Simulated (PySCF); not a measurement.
# C3H11N2PSi2 (SMILES N#C[SiH2]CCN[SiH2]P): what the fields show

```xyz
19

N    -4.6451    1.0113   -1.4065
C    -3.7667    0.6848   -0.7480
Si   -2.3500    0.1524    0.3467
C    -0.9401   -0.4194   -0.7902
C     0.1870   -1.1193   -0.0260
N     0.7739   -0.3152    1.0181
Si    1.8410    1.0001    0.7172
P     3.0278    0.3917   -1.0819
H    -2.0020    1.3231    1.1585
H    -2.8596   -0.9490    1.1720
H    -0.5143    0.4374   -1.3180
H    -1.3198   -1.1025   -1.5529
H     0.9920   -1.3745   -0.7252
H    -0.1855   -2.0515    0.4125
H     0.1694   -0.2354    1.8215
H     1.2119    2.2873    0.3665
H     2.5905    1.1516    1.9665
H     3.7919   -0.5555   -0.4239
H     3.9877    1.3716   -0.9141
```

Geometry: GFN2-xTB.

Theory: PBE0/pcSseg-1, SCF density, gas phase, non-relativistic in PySCF 2.14.0.

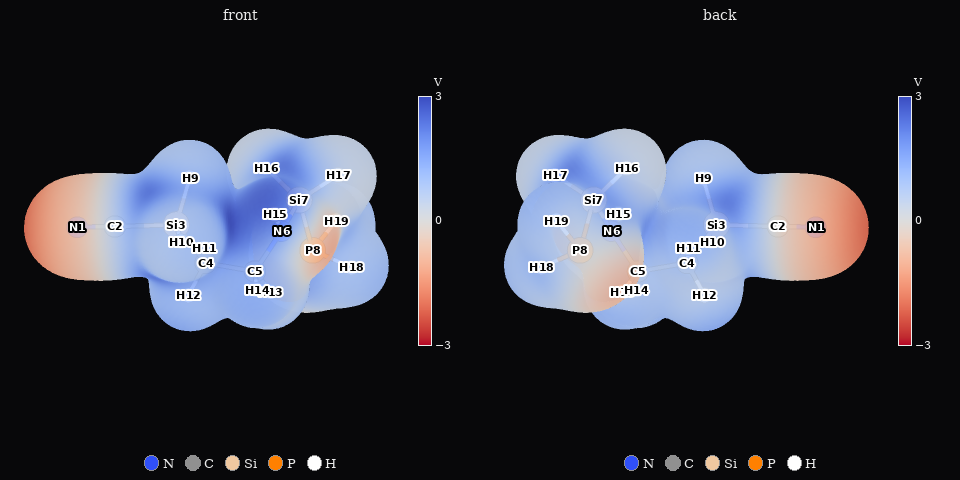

Figure 1. The molecular electrostatic potential painted on the density surface at 0.004 e/bohr³, seen from the front and from behind; the colour scale runs from red (negative) to blue (positive).

Question: Which sites attract a positive test charge, and which a negative one?

Answer: A positive charge is drawn to the negative regions and a negative charge to the positive ones. The most negative region (about −2.0 V) lies over N1, the most positive (about +2.7 V) over Si3 and H15. N1 is a likely acceptor of a hydrogen bond.

Question: How polar is the molecule by this calculation?

Answer: Its dipole moment is 4.28 D.

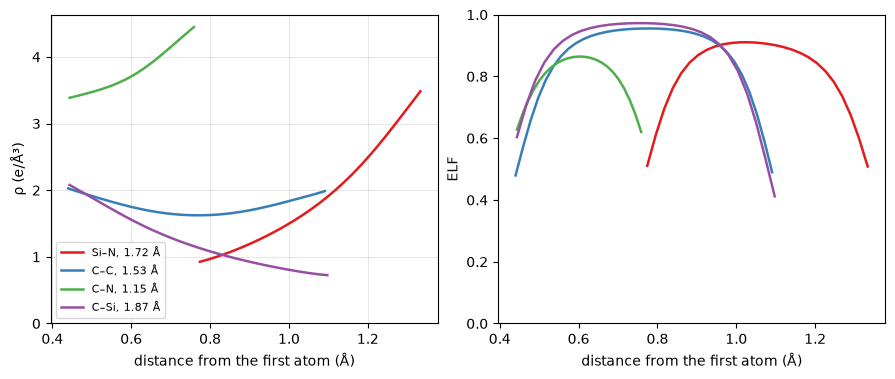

Figure 2. Total electron density and ELF along straight lines between neighbouring atoms. The curves leave out the atomic cores.

Question: Compare the contacts.

Answer: Si–N (1.72 Å): ρ at the midpoint is about 1.1 e/Å³; the ELF peaks at about 0.90 between the atoms: a shared but strongly polarised pair.
C–C (1.53 Å): ρ is about 1.6 e/Å³ halfway; the ELF peaks at about 0.95 between the atoms (a covalent bond).
C–N (1.15 Å): the density is about 3.6 e/Å³ at the midpoint; the ELF peaks at about 0.85 between the atoms; a multiple bond.
C–Si (1.87 Å): the density is about 0.88 e/Å³ at the midpoint; the ELF peaks at about 1 between the atoms; a covalent bond.

The PBE0/pcSseg-1 NMR shielding run behind this (19 atoms in its input) needed 51 s (wall time) on one thread of Arm Neoverse V2, with a peak memory of 1 GiB. The host was shared with other jobs, which can slow a run.
